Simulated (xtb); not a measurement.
# B3P3H12 ((H2B-mu-PH2)3): levels of theory compared

We compute a comparison of 3 runs (GFN2-xTB, GFN0-xTB, GFN1-xTB) of B3P3H12 ((H2B-mu-PH2)3). 

The calculation is run with xtb 6.7.1.

4 further runs of the same task are left out: 4 set aside as unsound or not needed.

## Step 1: The structure to begin with

B3P3H12: 18 atoms, total charge 0, spin state triplet. The coordinates come from a GFN2-xTB relaxation. That shape belongs to the parent species and isn't relaxed for this state.

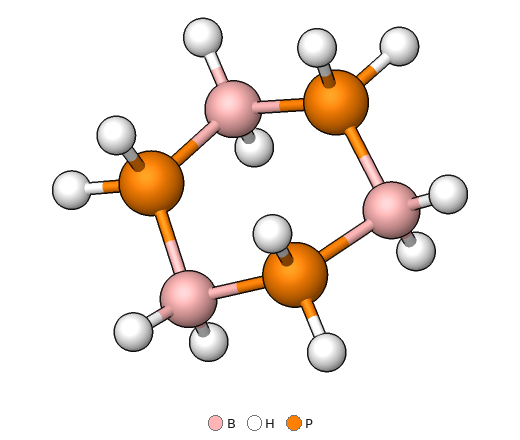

The structure, seen from a chosen angle (boron pink, hydrogen white, phosphorus orange).

## Step 2: Energy and gradient at GFN2-xTB (run 1)

Input file xcontrol:

```
$chrg 0
$spin 2
$end
```

Input file struc.xyz:

```xyz
18

B     -1.903760     0.320800    -0.356840
H     -2.438050    -0.460330     0.367860
H     -2.652500     0.979680    -1.001760
P     -0.743680     1.437140     0.712120
B      0.698270     0.637520     1.719540
H      1.384110     1.470950     2.215350
H      0.224230    -0.132140     2.496590
P      1.681640    -0.374130     0.398930
B      0.760340    -1.667200    -0.703590
H      1.481980    -2.104930    -1.539050
H      0.284150    -2.491640     0.013580
P     -0.682670    -0.654040    -1.493280
H     -0.237710     2.468040    -0.080470
H     -1.499950     2.262480     1.534810
H      2.800930    -0.955860     0.981760
H      2.398080     0.501930    -0.416410
H     -0.165340     0.208370    -2.460580
H     -1.390070    -1.446650    -2.388540
```

Run with:

```console
$ xtb --gfn 2 --input xcontrol --grad --json --parallel 1 -- struc.xyz | tee run.log
```

Standard output:

```text
* xtb version 6.7.1
[...]
          :  # basis functions                  54          :
[...]
          :  # electrons                        36          :
[...]
          :  Hamiltonian                  GFN2-xTB          :
[...]
          :  net charge                          0          :
          :  unpaired electrons                  2          :
[...]
   *** convergence criteria satisfied after 15 iterations ***
[...]
         ::                     SUMMARY                     ::
         :::::::::::::::::::::::::::::::::::::::::::::::::::::
         :: total energy             -17.234619117619 Eh    ::
         :: gradient norm              0.091239224351 Eh/a0 ::
         :: HOMO-LUMO gap              0.487734248885 eV    ::
         ::.................................................::
         :: SCC energy               -17.387261483573 Eh    ::
         :: -> isotropic ES            0.080481927435 Eh    ::
         :: -> anisotropic ES          0.004765990168 Eh    ::
         :: -> anisotropic XC          0.004112188952 Eh    ::
         :: -> dispersion             -0.017751194650 Eh    ::
         :: repulsion energy           0.152642365954 Eh    ::
         :: add. restraining           0.000000000000 Eh    ::
         :: total charge              -0.000000000079 e     ::
         :::::::::::::::::::::::::::::::::::::::::::::::::::::
[...]
        19        0.9999           -0.1955531              -5.3213 (HOMO)
        20        0.0001           -0.1776292              -4.8335 (LUMO)
[...]
     #   Z          covCN         q      C6AA      α(0)
     1   5 B        3.764     0.205    19.256     7.081
     2   1 H        0.931    -0.093     5.324     3.608
     3   1 H        0.932    -0.052     4.140     3.181
     4  15 P        4.538    -0.121   165.708    23.124
     5   5 B        3.764     0.204    19.260     7.081
     6   1 H        0.932    -0.052     4.134     3.179
     7   1 H        0.931    -0.093     5.327     3.609
     8  15 P        4.536    -0.121   165.699    23.123
     9   5 B        3.764     0.205    19.257     7.081
    10   1 H        0.932    -0.052     4.141     3.182
    11   1 H        0.931    -0.093     5.324     3.608
    12  15 P        4.541    -0.121   165.738    23.126
    13   1 H        0.977     0.022     2.691     2.564
    14   1 H        0.977     0.039     2.451     2.446
[...]
molecular dipole:
                 x           y           z       tot (Debye)
 q only:        0.167       0.266      -0.245
   full:        0.338       0.538      -0.498       2.052
molecular quadrupole (traceless):
[...]
          | TOTAL ENERGY              -17.234619117619 Eh   |
          | GRADIENT NORM               0.091239224351 Eh/α |
          | HOMO-LUMO GAP               0.487734248885 eV   |
           -------------------------------------------------
[...]
```

Standard error:

```text
normal termination of xtb
```

Run time: 0.063 s. Hardware: 1 thread of Intel Xeon Platinum 8488C (Sapphire Rapids), shared host.

## Step 3: Energy and forces at GFN0-xTB (run 2)

Input file .CHRG:

```
0
```

Input file .UHF:

```
2
```

Input file start.xyz:

```xyz
18
B3H12P3
B     -1.903760     0.320800    -0.356840
H     -2.438050    -0.460330     0.367860
H     -2.652500     0.979680    -1.001760
P     -0.743680     1.437140     0.712120
B      0.698270     0.637520     1.719540
H      1.384110     1.470950     2.215350
H      0.224230    -0.132140     2.496590
P      1.681640    -0.374130     0.398930
B      0.760340    -1.667200    -0.703590
H      1.481980    -2.104930    -1.539050
H      0.284150    -2.491640     0.013580
P     -0.682670    -0.654040    -1.493280
H     -0.237710     2.468040    -0.080470
H     -1.499950     2.262480     1.534810
H      2.800930    -0.955860     0.981760
H      2.398080     0.501930    -0.416410
H     -0.165340     0.208370    -2.460580
H     -1.390070    -1.446650    -2.388540
```

Run with:

```console
$ xtb start.xyz --json --grad --gfn0 > run.log
```

Standard output:

```text
* xtb version 6.7.1
[...]
          :  # basis functions                  66          :
[...]
          :  # electrons                        36          :
[...]
 Zeroth order Hamiltonian       ...        0 min,  0.001 sec (  8.987%)
[...]
         ::                     SUMMARY                     ::
         :::::::::::::::::::::::::::::::::::::::::::::::::::::
         :: total energy             -17.731479683524 Eh    ::
         :: gradient norm              0.066250282996 Eh/a0 ::
         :: HOMO-LUMO gap              0.806616805578 eV    ::
         ::.................................................::
         :: H0 energy                -17.849362940734 Eh    ::
         :: repulsion energy           0.204761455870 Eh    ::
         :: electrostat energy        -0.079275026647 Eh    ::
         :: -> Gsolv                   0.000000000000 Eh    ::
         ::    -> Gsasa                0.000000000000 Eh    ::
         ::    -> Gshift               0.000000000000 Eh    ::
         :: dispersion energy         -0.007603172013 Eh    ::
         :: short-range corr.          0.000000000000 Eh    ::
         :: add. restraining           0.000000000000 Eh    ::
         :: total charge               0.000000000000 e     ::
         :::::::::::::::::::::::::::::::::::::::::::::::::::::
[...]
        19        1.0000           -0.2183082              -5.9405 (HOMO)
        20        0.0000           -0.1886656              -5.1339 (LUMO)
[...]
     #   Z          covCN         q      C6AA      α(0)
     1   5 B        3.764    -0.325    44.096    10.601
     2   1 H        0.931     0.080     1.973     2.196
     3   1 H        0.932     0.084     1.936     2.176
     4  15 P        4.538     0.270   152.216    22.107
     5   5 B        3.764    -0.325    44.093    10.600
     6   1 H        0.932     0.084     1.936     2.176
     7   1 H        0.931     0.080     1.973     2.197
     8  15 P        4.536     0.270   152.223    22.108
     9   5 B        3.764    -0.325    44.095    10.600
    10   1 H        0.932     0.084     1.936     2.175
    11   1 H        0.931     0.080     1.973     2.197
    12  15 P        4.541     0.270   152.206    22.106
    13   1 H        0.977    -0.055     4.212     3.207
    14   1 H        0.977    -0.054     4.178     3.194
[...]
     #   Z sym  total        # sym  WBO       # sym  WBO       # sym  WBO
 ---------------------------------------------------------------------------
     1   5 B    3.059 --     2 H    0.818     3 H    0.811    12 P    0.664
                             4 P    0.663
     2   1 H    0.881 --     1 B    0.818
     3   1 H    0.853 --     1 B    0.811
     4  15 P    3.725 --    13 H    0.925    14 H    0.906     5 B    0.666
                             1 B    0.663    12 P    0.211     8 P    0.211
     5   5 B    3.062 --     7 H    0.817     6 H    0.810     8 P    0.666
                             4 P    0.666
     6   1 H    0.853 --     5 B    0.810
     7   1 H    0.881 --     5 B    0.817
     8  15 P    3.726 --    16 H    0.925    15 H    0.906     5 B    0.666
                             9 B    0.663     4 P    0.211    12 P    0.210
     9   5 B    3.060 --    11 H    0.818    10 H    0.811    12 P    0.665
[...]
          | TOTAL ENERGY              -17.731479683524 Eh   |
          | GRADIENT NORM               0.066250282996 Eh/α |
          | HOMO-LUMO GAP               0.806616805578 eV   |
           -------------------------------------------------
[...]
```

Standard error:

```text
normal termination of xtb
```

It took 0.042 s on 1 thread of Intel Xeon Platinum 8488C (Sapphire Rapids), shared host.

## Step 4: Energy and gradient at GFN1-xTB (run 3)

.CHRG is that of step 3.

.UHF is that of step 3.

Input file coord:

```
$coord
     -3.597585007018      0.606224140780     -0.674329870311  b
     -4.607246778144     -0.869897626949      0.695154652205  h
     -5.012498545570      1.851326889773     -1.893052042605  h
     -1.405351524362      2.715801002745      1.345711767869  p
      1.319539061042      1.204738198971      3.249459660339  b
      2.615588826356      2.779692643018      4.186404770190  h
      0.423733288925     -0.249708410108      4.717871345479  h
      3.177839040216     -0.707003235006      0.753868442897  p
      1.436834361598     -3.150551394976     -1.329592404025  b
      2.800536322173     -3.977741211509     -2.908382992105  h
      0.536965678312     -4.708517201163      0.025662480772  h
     -1.290059333498     -1.235956474550     -2.821890227381  p
     -0.449206797085      4.663919664621     -0.152066261249  h
     -2.834494700632      4.275467562443      2.900370553337  h
      5.292990594248     -1.806313613485      1.855257520113  h
      4.531714424943      0.948510233733     -0.786900855555  h
     -0.312447317446      0.393762232588     -4.649822307732  h
     -2.626851594059     -2.733772298190     -4.513686437714  h
$end
```

Run with:

```console
$ xtb --grad --gfn 1 --json -- coord | tee run.log
```

Standard output:

```text
* xtb version 6.7.1
[...]
          :  # basis functions                  66          :
[...]
          :  # electrons                        36          :
[...]
          :  Hamiltonian                  GFN1-xTB          :
[...]
          :  net charge                          0          :
          :  unpaired electrons                  2          :
[...]
   *** convergence criteria satisfied after 17 iterations ***
[...]
         ::                     SUMMARY                     ::
         :::::::::::::::::::::::::::::::::::::::::::::::::::::
         :: total energy             -18.316398968185 Eh    ::
         :: gradient norm              0.061485520264 Eh/a0 ::
         :: HOMO-LUMO gap              0.304647759436 eV    ::
         ::.................................................::
         :: SCC energy               -18.491187175917 Eh    ::
         :: -> electrostatic           0.004888253122 Eh    ::
         :: repulsion energy           0.185178045801 Eh    ::
         :: dispersion energy         -0.010389838069 Eh    ::
         :: halogen bond corr.         0.000000000000 Eh    ::
         :: add. restraining           0.000000000000 Eh    ::
         :: total charge               0.000000000000 e     ::
         :::::::::::::::::::::::::::::::::::::::::::::::::::::
[...]
        19        0.9962           -0.1810360              -4.9262 (HOMO)
        20        0.0020           -0.1698404              -4.6216 (LUMO)
[...]
     #   Z sym  total        # sym  WBO       # sym  WBO       # sym  WBO
 ---------------------------------------------------------------------------
     1   5 b    3.484 --     2 h    0.929     3 h    0.856    12 p    0.744
                             4 p    0.744
     2   1 h    1.022 --     1 b    0.929
     3   1 h    0.935 --     1 b    0.856
     4  15 p    3.837 --    13 h    0.896    14 h    0.867     5 b    0.745
                             1 b    0.744    12 p    0.191     8 p    0.191
     5   5 b    3.485 --     7 h    0.928     6 h    0.856     8 p    0.745
                             4 p    0.745
     6   1 h    0.935 --     5 b    0.856
     7   1 h    1.021 --     5 b    0.928
     8  15 p    3.836 --    16 h    0.897    15 h    0.867     5 b    0.745
                             9 b    0.744    12 p    0.191     4 p    0.191
     9   5 b    3.484 --    11 h    0.928    10 h    0.856    12 p    0.744
[...]
          | TOTAL ENERGY              -18.316398968185 Eh   |
          | GRADIENT NORM               0.061485520264 Eh/α |
          | HOMO-LUMO GAP               0.304647759436 eV   |
           -------------------------------------------------
[...]
```

Standard error:

```text
normal termination of xtb
```

It took 0.071 s on 1 thread of Intel Xeon Platinum 8488C (Sapphire Rapids), shared host.

## Step 5: Overview of the runs

```tsv
run	level	energy (Eh)	dipole moment (D)	HOMO energy (eV)	LUMO energy (eV)	wall time
1	GFN2-xTB	-17.234619	2.05	-5.32	-4.83	0.063 s
2	GFN0-xTB	-17.731480	3.55	-5.94	-5.13	0.042 s
3	GFN1-xTB	-18.316399	3.23	-4.93	-4.62	0.071 s
```

## Step 6: Summary of results

```
                          quantity          value
               run 3: total energy   -18.31640 Eh
              run 3: dipole moment         3.23 D
run 3: HOMO energy (partly filled)       -4.93 eV
                run 3: LUMO energy       -4.62 eV
          run 3: dispersion energy  -27.28 kJ/mol
   run 3: largest force on an atom     1.046 eV/Å
```

In words: The dipole moment (its size) runs from 2.05 D (GFN2-xTB) to 3.55 D (GFN0-xTB). Force-field and semi-empirical energies have zeros of their own, so their totals don't compare. All runs together took 0.18 s, the longest 0.071 s.
